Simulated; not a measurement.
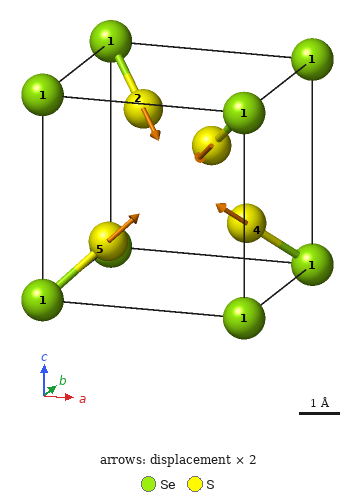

A relaxation of a crystal of SeS$_{4}$ (a generated structure, set up in P-43m) (coarse preliminary run). The starting structure is drawn; orange arrows show the displacements (the part carried along by the change of the cell is left out), magnified 2 times.

The picture is a ball-and-stick view of the cell of the calculation, seen slightly off an axis.

The calculation used DFT PBE, scalar-relativistic, plane waves, PAW.

Input
```yaml
crystal:
  lattice:
    - [5.31990774, 0.0, 0.0]
    - [0.0, 5.31990774, 0.0]
    - [0.0, 0.0, 5.31990774]
  atoms:
    - { symbol: Se, position: [0.0, 0.0, 0.0] }
    - { symbol: S, position: [0.24378108, 0.75621892, 0.75621892] }
    - { symbol: S, position: [0.75621892, 0.24378108, 0.75621892] }
    - { symbol: S, position: [0.75621892, 0.75621892, 0.24378108] }
    - { symbol: S, position: [0.24378108, 0.24378108, 0.24378108] }
basis:
  ecutwfc: 420
kpoints:
  mp_grid: { grid: [4, 4, 4] }
hamiltonian:
  xc: pbe
scf:
  occupations: { method: gaussian, width: 0.1 }
  lower_state_search: "off"
output:
  forces: true
  stress: true
  eigenvalues: true
relax:
  adjacent_minimum: "off"
  f_tol: 0.04
  max_steps: 70
  cell: { stress_tol: 0.4 }
```

Launched with:
```bash
dft run input.yaml --threads 1 --pin off --max-ram 2048MiB --backend cpu --events-out ev --progress --plain --runs-dir out
```

> Atoms of which element are displaced furthest, and by how much?

Sulfur: up to 0.53 Å, against 0.00 Å for selenium.

> What did the optimiser do to the structure, and how much energy did it gain?

The largest moves relative to the cell, 0.53 Å, are those of S2, S3, S4 and S5. S2 goes along [1 −1 −1]. Se stays in place. The volume changes by −32.3 %, with a = b = c 5.320 → 4.671 Å (−12.2 %). Some distances before and after: S2–S3 3.855 → 2.511 Å, Se1–S2 2.246 → 2.507 Å. The space group stays P-43m (No. 215). The energy falls by 1.048 eV per cell of the calculation in 10 accepted moves (12 points after the start). The largest force component goes from 0.62 to 0.0033 eV/Å. Pressure: −4.42 GPa at the start and −0.08 GPa at the end. The line search rejected the trial step at point 8 of the run, counted from 0. At 1 point the geometry stayed and the basis and grid were re-selected for the new cell (energy shift of 1.4 meV per cell of the calculation at most each time).

Time and hardware: the PBE cell relaxation behind this (5 atoms in its input) took 29 s (wall time) on one thread of Intel Xeon Platinum 8488C (Sapphire Rapids), with a peak memory of 0.41 GiB. The host was shared with other jobs. The program was a development build.
